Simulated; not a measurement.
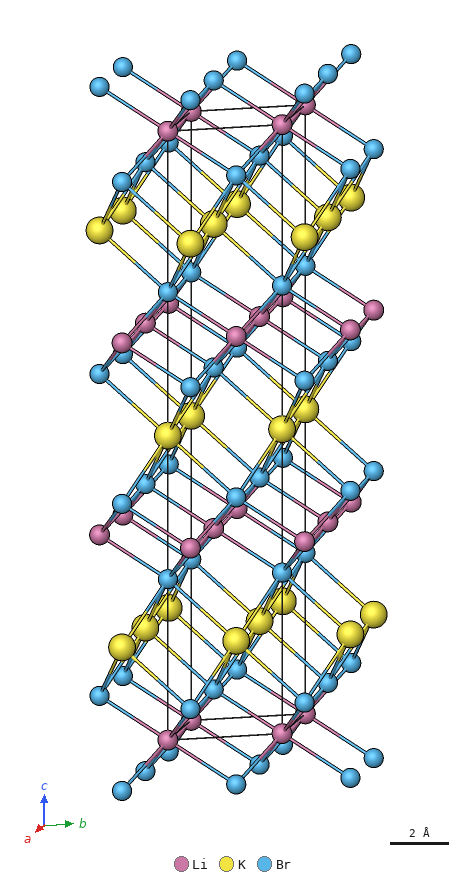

Ball-and-stick representation of a periodic structure, projected slightly off an axis. The lines enclose the conventional unit cell; boundary atoms appear with their images. Atoms of adjacent cells appear where they bond to atoms in the box.

KLiBr2, α-NaFeO₂ type, space group R-3m (No. 166), a = 4.218 Å, b = 4.218 Å, c = 21.594 Å, α = 90.00°, β = 90.00°, γ = 120.00°. The structure comes from a structure type filled with these elements by a generator (whether the compound takes this form wasn't checked). Earlier steps of the study may have refined or changed the cell and positions. The program was used for an electronic-structure calculation on it.

This one geometry was computed with an electronic-structure code (DFT, plane waves, PAW) at five levels of theory: PBE0, r2SCAN, PBE with spin-orbit coupling, PBE and HSE06. It was relaxed beforehand with r2SCAN.

Q: How does the band gap change with the level of theory?

A: PBE with spin-orbit coupling: a gap of 4.25 eV, direct; PBE: a gap of 4.42 eV, direct; r2SCAN: a gap of 5.12 eV, direct; HSE06: a gap of 5.59 eV, direct; PBE0: a gap of 6.29 eV, direct.

Q: Collect the results in a table.

A:
| level | cutoff (eV) | k-mesh of the run's cell | gap (eV) | pressure (GPa) |
| --- | --- | --- | --- | --- |
| PBE0 | 420 | 6×6×6 | 6.29 | 0.2 |
| r2SCAN | 500 | 8×8×8 | 5.12 | 0.0 |
| PBE with spin-orbit coupling | 420 | 8×8×8 | 4.25 | 0.6 |
| PBE | 420 | 8×8×8 | 4.42 | 0.6 |
| HSE06 | 420 | 6×6×6 | 5.59 | 0.2 |

Gaps are taken on the k-mesh, the band path or extra points of each run.

Timing: 5 timed runs behind this (inputs of 4 atoms) needed 3 s to 8.4 min of wall time each (median 15 s), on 2 threads of Intel Xeon 6975P-C (Granite Rapids). For example: PBE band structure, 3 s; r2SCAN single point, 5.2 s; HSE06 single point, 7.5 min; PBE0 single point, 8.4 min. Launch command: `dft run input.yaml --threads 2 --pin off --max-ram 2211MiB --backend cpu --events-out ev --progress --plain --runs-dir out`. This isn't a like-for-like benchmark. The hosts were shared, and the program was a development build.
